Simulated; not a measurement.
**Cu9N (slab): density, localisation and related maps**

Input

```
crystal:
  lattice:
    - [2.6445793616, 2.6445793616, 0.0]
    - [-2.6445793616, 2.6445793616, 0.0]
    - [0.0, 0.0, 29.96]
  atoms:
    - { symbol: Cu, position: [0.0, 0.0, 0.2503337784] }
    - { symbol: Cu, position: [0.5, 0.5, 0.2503337784] }
    - { symbol: Cu, position: [0.5, 1.0, 0.3127503338] }
    - { symbol: Cu, position: [0.0, 0.5, 0.3127503338] }
    - { symbol: Cu, position: [0.5, 0.5, 0.3751668892] }
    - { symbol: Cu, position: [0.0, 0.0, 0.3751668892] }
    - { symbol: Cu, position: [0.5, 0.0, 0.4375834446] }
    - { symbol: Cu, position: [0.0, 0.5, 0.4375834446] }
    - { symbol: Cu, position: [0.5, 0.5, 0.5] }
    - { symbol: Cu, position: [0.0, 0.0, 0.5] }
    - { symbol: Cu, position: [0.5, 0.0, 0.5624165554] }
    - { symbol: Cu, position: [1.0, 0.5, 0.5624165554] }
    - { symbol: Cu, position: [1.0, 0.0, 0.6248331108] }
    - { symbol: Cu, position: [0.5, 0.5, 0.6248331108] }
    - { symbol: Cu, position: [0.5, 0.0, 0.6872496662] }
    - { symbol: Cu, position: [1.0, 0.5, 0.6872496662] }
    - { symbol: Cu, position: [0.5, 0.5, 0.7496662216] }
    - { symbol: Cu, position: [0.0, 0.0, 0.7496662216] }
    - { symbol: "N", position: [0.5, 0.0, 0.7630173565] }
    - { symbol: "N", position: [0.5, 0.0, 0.2369826435] }
scf:
  occupations: { method: gaussian, width: 0.1 }
output:
  forces: true
  stress: false
  efg: {}
  write_density: true
  write_potential: true
  elf: true
  volumetric_format: npy
hamiltonian:
  xc: pbe
efield:
  axis: 3
  dipole_correction: true
kpoints:
  mp_grid: { grid: [12, 12, 1] }
relax:
  f_tol: 0.005
```

Run with:

```sh
dft run input.yaml --threads 4 --pin off --max-ram 10240MiB --backend cpu --events-out ev --progress --plain --runs-dir out
```

The fields are those of the relaxed geometry.

Computed without spin polarisation.

These are results of DFT PBE, scalar-relativistic, plane waves, PAW, not measurements.

The density is the valence pseudo-density of a PAW calculation; it isn't the true density close to the nuclei.

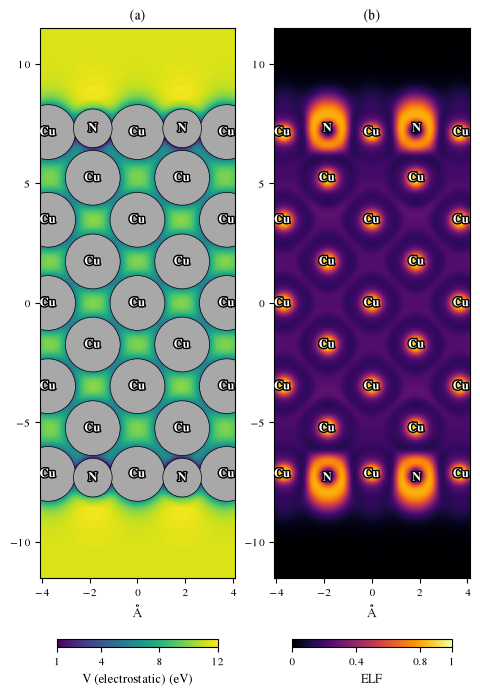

Figure 1. (a) electrostatic potential energy of an electron; (b) electron localisation function on the (010) plane of the calculation cell, a cut from vacuum to vacuum. Grey discs cover the atomic cores in the potential map.

Read the bonding off the picture.

Answer. Atoms in the plane: Cu and N.
Cu–N (1.88 Å): the ELF peaks at about 0.80 in the valence shell of N, 0.6 Å from its nucleus, and is about 0.30 at the midpoint.
Cu–N (2.07 Å): the ELF peaks at about 0.75 in the valence shell of N, 0.6 Å from its nucleus, and is about 0.25 at the midpoint.
The features right at Cu lie inside the PAW spheres, where the map follows smoothed inner orbitals and isn't to be read closely.

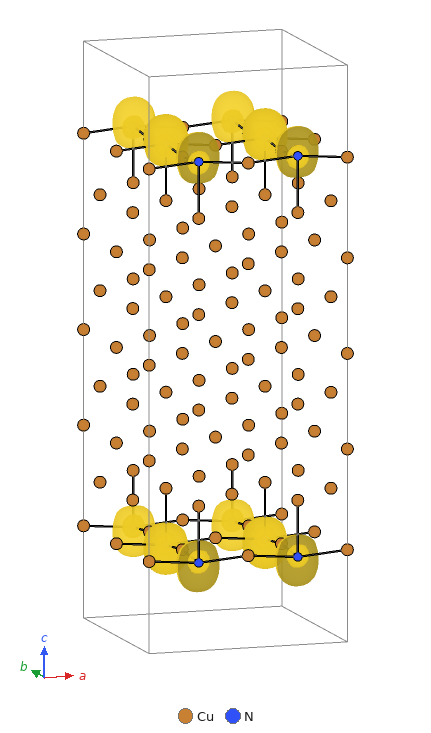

Figure 2. Isosurface of the ELF at 0.65 (yellow), seen slightly off an axis. Only the valence region is drawn (cores and ρ < 0.01 e/Å³ removed). Sticks mark near contacts.

What do the ELF domains correspond to?

Answer. The surface consists of two regions wrapped around N (the valence shell of each), counted in one cell of 20 atoms. Counts are for one cell; the picture repeats the cell along the surface.

Does the calculation give a band gap?

Answer. It is metallic or semimetallic at this level of theory: no gap opens.

The PBE relaxation behind this (20 atoms in its input) took 12 min on 4 threads of Arm Neoverse V1, with a peak memory of 3.5 GiB. The host was shared with other jobs. The program was a development build.
